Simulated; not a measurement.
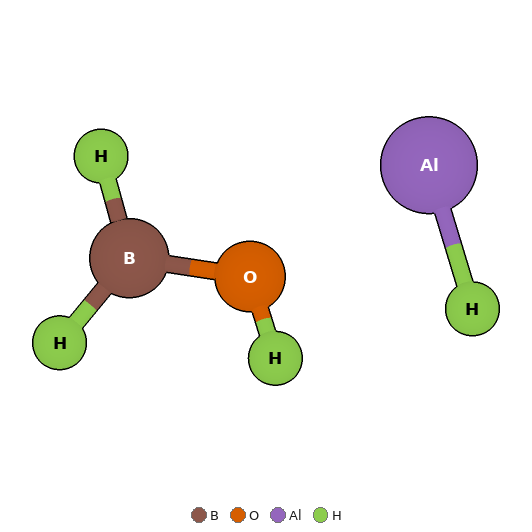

The computed structure is the end point of a PBE0-D4/def2-TZVP optimisation. No frequency run is at hand to confirm it as a minimum. Properties computed with RKS PBE0-D4/def2-TZVPP.

Computed properties:

The species is AlBH4O.
- HOMO energy (Kohn–Sham orbital): −5.20 eV
- LUMO energy (Kohn–Sham orbital): −1.41 eV
- HOMO–LUMO gap: 3.79 eV
- dispersion correction: −8.8 kJ/mol

The PBE0-D4/def2-TZVPP run behind this (7 atoms in its input) took 2.6 s of wall time on 2 threads of Intel Xeon Platinum 8259CL. The host was shared, so the time is rough. The program was a development build.
